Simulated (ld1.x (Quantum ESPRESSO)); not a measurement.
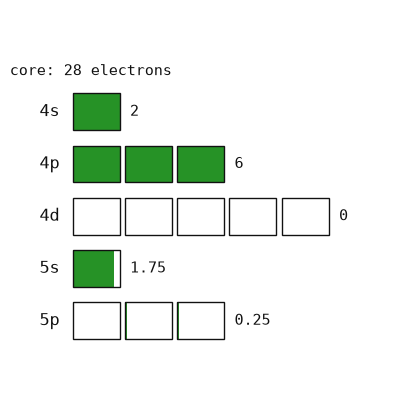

*The valence shells of the reference configuration: a box for each of the 2l + 1 orbitals, shaded by the share of the shell that is filled, with the electron count at the right.*

# Pseudopotential generation for Sr (part 1 of 2)

- system: strontium (Sr, Z = 38), core [Ar] 3d10, reference valence 4s2 4p6 4d0 5s1.75 5p0.25, valence charge 10.
- method: PAW potential, BLYP, fully relativistic, made with ld1.x (Quantum ESPRESSO) 7.5

The input:
```
 &input
   title='Sr', zed=38., rel=2, dft='BLYP', iswitch=3,
   config='[Kr] 4d0 5s1.75 5p0.25', rel_dist='average',
   nld=5, rlderiv=3.60, eminld=-5.0, emaxld=5.0, deld=0.02
 /
 &inputp
   pseudotype=3, lpaw=.true., tm=.true., lloc=-1, rcloc=2.66,
   nlcc=.true., new_core_ps=.true., rcore=2.05,
   which_augfun='PSQ', rmatch_augfun_nc=.true.,
   file_pseudopw='Sr.UPF', file_wfcaegen='ae.wfc', file_wfcncgen='nc.wfc', file_beta='beta', file_chi='chi', file_wfcusgen='us.wfc'
 /
6
4S  1  0   2.00   0.00  1.86  2.36  0.0
5S  2  0   1.75   0.00  1.86  2.36  0.0
4P  2  1   6.00   0.00  2.80  3.20  0.0
5P  3  1   0.25   0.00  2.80  3.20  0.0
4D  3  2   0.00   0.00  2.40  3.30  0.0
4D  3  2   0.00   2.05  2.40  3.30  0.0
 &test
   configts(1)='4s2 4p6 4d0 5s1.75 5p0.25'
 /
```

Input of the test run:
```
 &input
   title='Sr', zed=38., rel=2, dft='BLYP', iswitch=2,
   config='[Kr] 4d0 5s1.75 5p0.25', rel_dist='average'
 /
 &test
   file_pseudo='Sr.UPF', nconf=8,
   configts(1)='4s2 4p6 4d0 5s1.75 5p0.25',
   configts(2)='4s2 4p6 4d0 5s2 5p0',
   configts(3)='4s2 4p6 4d0 5s1 5p0',
   configts(4)='4s2 4p6 4d0 5s0 5p0',
   configts(5)='4s2 4p6 4d0 5s0 5p2',
   configts(6)='4s2 4p5 4d0 5s2 5p0',
   configts(7)='4s2 4p6 4d1 5s1 5p0',
   configts(8)='4s2 4p6 4d0 5s1 5p1'
 /
```

Run as:
```bash
ld1.x < Sr.in > Sr.out
```

Log:
```
     Program LD1 v.7.5
     --------------------------- All-electron run ----------------------------

     Sr
     dirac relativistic calculation

     atomic number is 38.00
     dft =BLYP   lsd =0 sic =0 latt =0  beta=0.20 tr2=1.0E-14
     Exchange-correlation= BLYP
                           (   1   3   1   3   0   0   0)
     mesh =1221 r(mesh) = 100.72700 a.u. xmin = -7.00 dx = 0.01250
     1 Ry =  13.60569312 eV, c = 137.03599908

     n l j   nl                  e(Ry)          e(Ha)          e(eV)
     Spin orbit split results
     1 0 0.5 1S 1( 2.00)     -1171.1681      -585.5841    -15934.5540
     2 0 0.5 2S 1( 2.00)      -158.5641       -79.2820     -2157.3741
     2 1 0.5 2P 1( 2.00)      -144.3243       -72.1622     -1963.6326
     2 1 1.5 2P 1( 4.00)      -139.2929       -69.6465     -1895.1771
     3 0 0.5 3S 1( 2.00)       -24.5108       -12.2554      -333.4865
     3 1 0.5 3P 1( 2.00)       -19.3419        -9.6709      -263.1597
     3 1 1.5 3P 1( 4.00)       -18.5703        -9.2852      -252.6624
     4 0 0.5 4S 1( 2.00)        -3.0110        -1.5055       -40.9670
     4 1 0.5 4P 1( 2.00)        -1.7401        -0.8700       -23.6752
     4 1 1.5 4P 1( 4.00)        -1.6541        -0.8271       -22.5057
     3 2 1.5 3D 1( 4.00)        -9.4927        -4.7464      -129.1553
     3 2 2.5 3D 1( 6.00)        -9.3581        -4.6791      -127.3236
     4 2 1.5 4D 1( 0.00)        -0.1026        -0.0513        -1.3957
     4 2 2.5 4D 1( 0.00)        -0.0991        -0.0495        -1.3476
     5 0 0.5 5S 1( 1.75)        -0.2622        -0.1311        -3.5670
     5 1 0.5 5P 1( 0.08)        -0.0959        -0.0479        -1.3042
     5 1 1.5 5P 1( 0.17)        -0.0912        -0.0456        -1.2403
     Averaged results
     1 0     1S 1( 2.00)     -1171.1681      -585.5841    -15934.5540
     2 0     2S 1( 2.00)      -158.5641       -79.2820     -2157.3741
     2 1     2P 1( 6.00)      -140.9701       -70.4850     -1917.9956
     3 0     3S 1( 2.00)       -24.5108       -12.2554      -333.4865
     3 1     3P 1( 6.00)       -18.8275        -9.4138      -256.1615
     4 0     4S 1( 2.00)        -3.0110        -1.5055       -40.9670
     4 1     4P 1( 6.00)        -1.6828        -0.8414       -22.8956
     3 2     3D 1(10.00)        -9.4120        -4.7060      -128.0563
     4 2     4D 1( 0.00)        -0.1005        -0.0502        -1.3669
     5 0     5S 1( 1.75)        -0.2622        -0.1311        -3.5670
     5 1     5P 1( 0.25)        -0.0927        -0.0464        -1.2616

     final scf error:  3.2E-15 reached in  29 iterations

     Etot =   -6360.525559 Ry,   -3180.262780 Ha,  -86539.358857 eV

     Ekin =    6552.299496 Ry,    3276.149748 Ha,   89148.576186 eV
     Encl =  -15347.234039 Ry,   -7673.617020 Ha, -208809.756628 eV
     Eh   =    2645.517105 Ry,    1322.758553 Ha,   35994.093884 eV
     Exc  =    -211.108120 Ry,    -105.554060 Ha,   -2872.272299 eV

     normalization and overlap integrals

     s(1S/1S) =  1.000000  <r> =   0.0392  <r2> =    0.0021  r(max) =   0.0257
     s(2S/2S) =  1.000000  <r> =   0.1722  <r2> =    0.0350  r(max) =   0.1459
     s(2P/2P) =  1.000000  <r> =   0.1475  <r2> =    0.0267  r(max) =   0.1136
     s(2P/2P) =  1.000000  <r> =   0.1516  <r2> =    0.0281  r(max) =   0.1165
     s(3S/3S) =  1.000000  <r> =   0.4921  <r2> =    0.2782  r(max) =   0.4382
     s(3P/3P) =  1.000000  <r> =   0.4915  <r2> =    0.2823  r(max) =   0.4274
     s(3P/3P) =  1.000000  <r> =   0.5020  <r2> =    0.2943  r(max) =   0.4328
     s(4S/4S) =  1.000000  <r> =   1.3560  <r2> =    2.0925  r(max) =   1.1911
     s(4P/4P) =  1.000000  <r> =   1.5461  <r2> =    2.7601  r(max) =   1.3001
     s(4P/4P) =  1.000000  <r> =   1.5809  <r2> =    2.8864  r(max) =   1.3330
     s(3D/3D) =  1.000000  <r> =   0.4963  <r2> =    0.3005  r(max) =   0.3772
     s(3D/3D) =  1.000000  <r> =   0.5000  <r2> =    0.3049  r(max) =   0.3772
     s(4D/4D) =  1.000000  <r> =   3.4230  <r2> =   15.2899  r(max) =   2.1434
     s(4D/4D) =  1.000000  <r> =   3.4732  <r2> =   15.7538  r(max) =   2.1434
     s(5S/5S) =  1.000000  <r> =   4.2731  <r2> =   20.8914  r(max) =   3.5784
     s(5P/5P) =  1.000000  <r> =   5.9436  <r2> =   41.1173  r(max) =   4.8303
     s(5P/5P) =  1.000000  <r> =   6.0798  <r2> =   43.0265  r(max) =   4.8911

     ------------------------ End of All-electron run ------------------------

     --------------------- Generating PAW atomic setup --------------------

      Generating local potential from pseudized AE potential:
      Matching radius rcloc =   2.6600

      Local pseudo, rcloc= 2.684 Estimated cut-off energy=     3.40 Ry

      Computing core charge for nlcc:

       r > 2.06 : true rho core
      Core charge pseudized with two Bessel functions
      Integrated core pseudo-charge :   0.12

     Fully relativistic calculation: |psi|^2

     Wfc 4S LC norm =  0.99981667 SC norm =  0.00018333 missing  0.00000001
     Speed at rcutus      0.402 a.u.,  v/c =  0.002936,  (v/c)^2 = -0.00000862

     Wfc 5S LC norm =  0.99997947 SC norm =  0.00001908 missing  0.00000145
     Speed at rcutus      0.377 a.u.,  v/c =  0.002754,  (v/c)^2 =  0.00000758

     Wfc 4P LC norm =  0.99985708 SC norm =  0.00014290 missing  0.00000002
     Speed at rcutus      0.181 a.u.,  v/c =  0.001324,  (v/c)^2 = -0.00000175

     Wfc 4P LC norm =  0.99986252 SC norm =  0.00013741 missing  0.00000007
     Speed at rcutus      0.186 a.u.,  v/c =  0.001361,  (v/c)^2 = -0.00000185

     Wfc 5P LC norm =  0.99998946 SC norm =  0.00001028 missing  0.00000026
     Speed at rcutus      0.261 a.u.,  v/c =  0.001902,  (v/c)^2 =  0.00000362

     Wfc 5P LC norm =  0.99998989 SC norm =  0.00000814 missing  0.00000197
     Speed at rcutus      0.249 a.u.,  v/c =  0.001815,  (v/c)^2 =  0.00000329

     Wfc 4D LC norm =  0.99996324 SC norm =  0.00003668 missing  0.00000008
     Speed at rcutus      0.357 a.u.,  v/c =  0.002604,  (v/c)^2 =  0.00000678

     Wfc 4D LC norm =  0.99996418 SC norm =  0.00003323 missing  0.00000259
     Speed at rcutus      0.358 a.u.,  v/c =  0.002612,  (v/c)^2 =  0.00000682
      Wfc-us  4S rcutus= 2.369  Estimated cut-off energy=     9.90 Ry
      Wfc-us  5S rcutus= 2.369  Estimated cut-off energy=    20.29 Ry
      Wfc-us  4P rcutus= 3.198  Estimated cut-off energy=     8.64 Ry
      Wfc-us  4P rcutus= 3.198  Estimated cut-off energy=     8.60 Ry
      Wfc-us  5P rcutus= 3.198  Estimated cut-off energy=    16.32 Ry
      Wfc-us  5P rcutus= 3.198  Estimated cut-off energy=    16.27 Ry
      Wfc-us  4D rcutus= 3.279  Estimated cut-off energy=    10.56 Ry
      Wfc-us  4D rcutus= 3.279  Estimated cut-off energy=    10.55 Ry
      Wfc-us  4D rcutus= 3.279  Estimated cut-off energy=    10.46 Ry
      Wfc-us  4D rcutus= 3.279  Estimated cut-off energy=    10.44 Ry

     Required augmentation: PSQ   radius:    3.300000

     Q pseudized with Bessel functions
     Expected ecutrho=     106.5497 due to l1=  0   l2=  2

     Estimated PAW energy = -261.348908 Ryd

     The PAW screened D coefficients
    -0.11065     0.63704     0.00000     0.00000     0.00000     0.00000
     0.00000     0.00000     0.00000     0.00000
     0.63704     0.20391     0.00000     0.00000     0.00000     0.00000
     0.00000     0.00000     0.00000     0.00000
     0.00000     0.00000    -1.43075     0.00000     0.10052     0.00000
     0.00000     0.00000     0.00000     0.00000
     0.00000     0.00000     0.00000    -1.31769     0.00000     0.10140
     0.00000     0.00000     0.00000     0.00000
     0.00000     0.00000     0.10052     0.00000    -0.28522     0.00000
     0.00000     0.00000     0.00000     0.00000
     0.00000     0.00000     0.00000     0.10140     0.00000    -0.24257
     0.00000     0.00000     0.00000     0.00000
     0.00000     0.00000     0.00000     0.00000     0.00000     0.00000
    -0.14934     0.00000     0.01731     0.00000
     0.00000     0.00000     0.00000     0.00000     0.00000     0.00000
     0.00000    -0.14351     0.00000     0.01597
     0.00000     0.00000     0.00000     0.00000     0.00000     0.00000
     0.01731     0.00000     0.31937     0.00000
     0.00000     0.00000     0.00000     0.00000     0.00000     0.00000
     0.00000     0.01597     0.00000     0.31895

     The PAW descreened D coefficients (US)
    -0.84032    -0.56417     0.00000     0.00000     0.00000     0.00000
     0.00000     0.00000     0.00000     0.00000
    -0.56417    -0.77340     0.00000     0.00000     0.00000     0.00000
     0.00000     0.00000     0.00000     0.00000
     0.00000     0.00000     1.36875     0.00000    -0.41153     0.00000
     0.00000     0.00000     0.00000     0.00000
     0.00000     0.00000     0.00000     1.33334     0.00000    -0.38624
     0.00000     0.00000     0.00000     0.00000
     0.00000     0.00000    -0.41153     0.00000    -2.15414     0.00000
     0.00000     0.00000     0.00000     0.00000
     0.00000     0.00000     0.00000    -0.38624     0.00000    -1.91575
     0.00000     0.00000     0.00000     0.00000
     0.00000     0.00000     0.00000     0.00000     0.00000     0.00000
     0.30409     0.00000     0.63802     0.00000
     0.00000     0.00000     0.00000     0.00000     0.00000     0.00000
     0.00000     0.28821     0.00000     0.62320
     0.00000     0.00000     0.00000     0.00000     0.00000     0.00000
     0.63802     0.00000     0.99775     0.00000
     0.00000     0.00000     0.00000     0.00000     0.00000     0.00000
     0.00000     0.62320     0.00000     0.99972

     ------------------- End of pseudopotential generation -------------------
```

(Continued in part 2.) Outcome of the run: generated.

Timing: the run behind this took 5.6 s (wall time) on one thread (processor not recorded).
